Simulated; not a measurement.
BH₃BrCl: several calculations on one system

Part 1: Relaxation

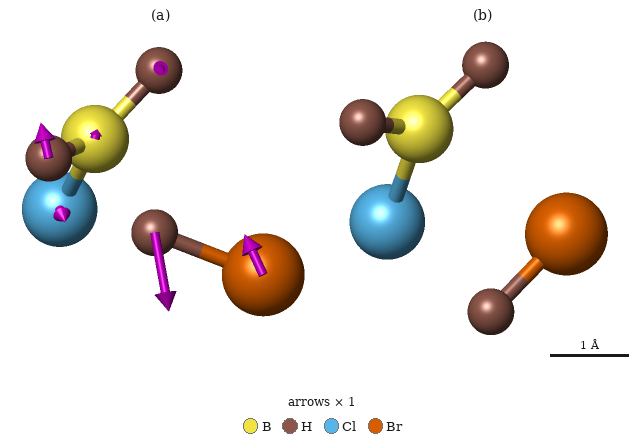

The structure of BH3BrCl before (left) and after (right) a relaxation, at one scale. The purple arrows give the displacements, at their true length.

Style: ball-and-stick. Shown from a free direction.

The run was meant to prepare an end point of a later path (reaction) calculation, from a guessed geometry; whether the relaxed structure still is that end point isn't judged here.

Computed with an electronic-structure code, RKS PBE-D4/def2-SVP.

Input file:
```yaml
crystal:
  periodic: [false, false, false]
  atoms:
    - { symbol: B, position_ang: [-0.059471, 0.228895, -0.024695] }
    - { symbol: H, position_ang: [-0.132595, 0.423194, 1.160083] }
    - { symbol: H, position_ang: [0.975068, -0.053735, -0.580056] }
    - { symbol: Cl, position_ang: [-1.506151, 0.480643, -0.964789] }
    - { symbol: Br, position_ang: [-0.135866, -2.778579, 1.176796] }
    - { symbol: H, position_ang: [-0.138086, -1.360417, 1.68686] }
basis:
  gaussian: { orbitals: def2-SVP }
hamiltonian:
  xc: pbe
  dispersion: d4
relax:
  f_tol: 0.03
  max_steps: 50
```

Run as
```bash
dft run input.yaml --threads 1 --pin off --max-ram 2048MiB --backend cpu --events-out ev --progress --plain --runs-dir out
```

Question: What changed between the two?

Answer: H6 moves most after the best rigid fit: 1.04 Å. Largest moves by element: H 1.04 Å, Br 0.58 Å, Cl 0.26 Å, B 0.13 Å. Some distances before and after: B1–Br5 3.239 → 2.816 Å, Br5–H6 1.507 → 1.437 Å, B1–Cl4 1.744 → 1.766 Å, B1–H2 1.203 → 1.212 Å. Over 24 accepted moves (30 points after the start) the energy falls by 10.0 kJ/mol. The largest force component goes from 1.2 to 0.027 eV/Å. The line search rejected the trial steps at points 2, 6, 10, 17, 20, 25 of the run, counted from 0. The forces were under the threshold at step 19 (counted from 0), but the run went on from there. The run took 59 s on 1 thread of Intel(R) Xeon(R) Platinum 8259CL CPU @ 2.50GHz (Skylake/Cascade Lake), on a shared host, peak memory 0.15 GiB.

Part 2: Relaxation

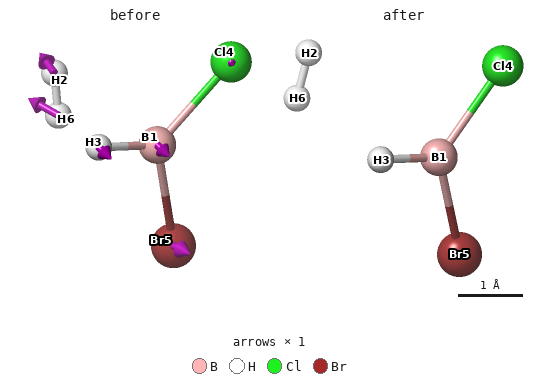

The structure of BH$_{3}$BrCl before (left) and after (right) a relaxation, at one scale. The purple arrows give the displacements, at their true length.

Style: ball-and-stick. Shown from a free direction.

The run was meant to prepare an end point of a later path (reaction) calculation, from a guessed geometry; whether the relaxed structure still is that end point isn't judged here.

These are results of RKS PBE-D4/def2-SVP, not measurements.

The input:
```yaml
crystal:
  periodic: [false, false, false]
  atoms:
    - { symbol: B, position_ang: [-0.126098, -0.59224, -0.342748] }
    - { symbol: H, position_ang: [-0.089488, 0.296747, 1.88061] }
    - { symbol: H, position_ang: [0.95414, -0.062411, -0.409329] }
    - { symbol: Cl, position_ang: [-1.579248, 0.227944, -0.824142] }
    - { symbol: Br, position_ang: [-0.183012, -2.518091, 0.192248] }
    - { symbol: H, position_ang: [0.026606, -0.411949, 1.957561] }
basis:
  gaussian: { orbitals: def2-SVP }
hamiltonian:
  xc: pbe
  dispersion: d4
relax:
  f_tol: 0.03
  max_steps: 50
output:
  orbitals: {}
```

Run as
```bash
dft run input.yaml --threads 1 --pin off --max-ram 2048MiB --backend cpu --events-out ev --progress --plain --runs-dir out
```

Describe what moved and what it gained.

Answer. After 10 accepted moves (14 points after the start) the energy has fallen by 20.4 kJ/mol. The largest force component goes from 1.9 to 0.017 eV/Å. The line search rejected the trial steps at points 3, 7, 9, 10 of the run, counted from 0. The forces were under the threshold at step 6 (counted from 0), but the run went on from there. H6 moves most after the best rigid fit: 0.61 Å. By element the largest moves are H 0.61 Å, Br 0.39 Å, B 0.31 Å, Cl 0.09 Å. Some distances before and after: B1–Br5 2.000 → 1.908 Å, H2–H6 0.722 → 0.769 Å, B1–Cl4 1.737 → 1.747 Å.

Limits of the set-up: the start holds two separate molecules, 2.3 Å apart at their closest, whose relative position is a soft coordinate.

Part 3: Path

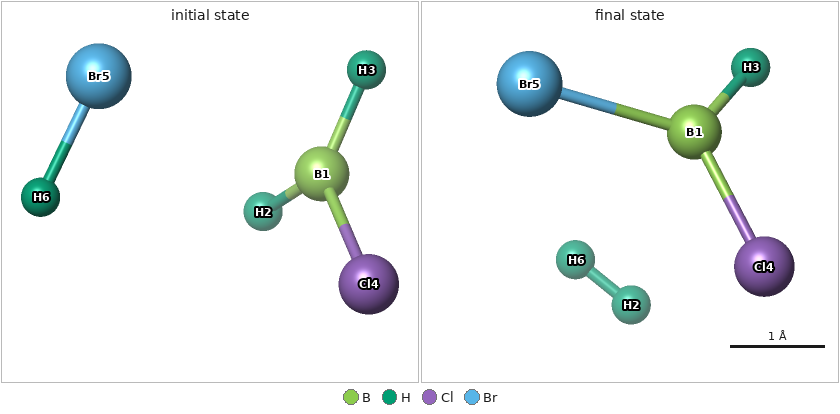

The two relaxed end points of a path for BH3BrCl, made up at the start of BH$_{2}$Cl and HBr. Style: ball-and-stick. Shown at a tilt.

All numbers below come from RKS PBE-D4/def2-SVP.

Settings: 7 movable images; climbing image; force threshold 0.05 eV/Å; iteration limit 60.

Start:
```xyz
6

B     0.0098    0.2516   -0.0998
H     0.2044    0.7664    0.9795
H     0.9023   -0.0471   -0.8635
Cl   -1.6463    0.2245   -0.7113
Br    0.2897   -2.2779    1.1062
H    -0.7571   -1.9775    2.0432
```

End:
```xyz
6

B     0.0016   -0.6926   -0.6133
H    -0.4918    0.3919    2.3651
H     1.0289   -0.0570   -0.5704
Cl   -1.5051    0.1104   -0.9843
Br    0.0630   -2.5705   -0.2822
H    -0.0936   -0.2422    2.5394
```

Predict the minimum-energy path and its barrier.

The highest point, image 4, lies 6.3 kcal/mol above the start and 20.7 kcal/mol above the end; the end is at −14.4 kcal/mol relative to the start. Breaking: B1–H2 (1.21 → 1.28 at the top → 3.21 Å), Br5–H6 (1.44 → 1.64 at the top → 3.66 Å). Forming: B1–Br5 (2.82 → 2.35 at the top → 1.91 Å), H2–H6 (3.10 → 1.16 at the top → 0.77 Å). The band is converged. At the top, the vibrational analysis gives one imaginary mode (439i cm⁻¹), as a transition state must have.

Energies of the converged images:

```tsv
image	path (Å)	E (kcal/mol)
0	0.00	0.0
1	0.60	0.2
2	1.20	0.9
3	1.81	2.2
4	2.41	6.3
5	3.01	-2.6
6	3.62	-10.1
7	4.23	-13.8
8	4.84	-14.4
```

The geometry at the top of the path:

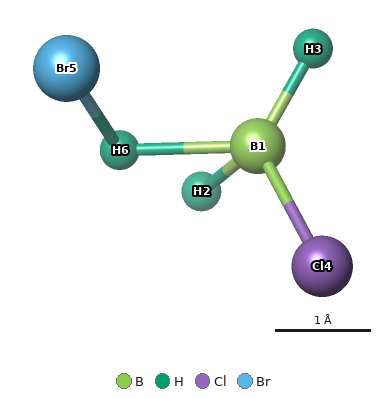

Limits of the set-up: the start holds two separate molecules, 2.8 Å apart at their closest, whose relative position is a soft coordinate.

Cost: 3.4 min on 1 thread of Intel(R) Xeon(R) Platinum 8259CL CPU @ 2.50GHz (Skylake/Cascade Lake), on a shared host, peak memory 0.16 GiB.
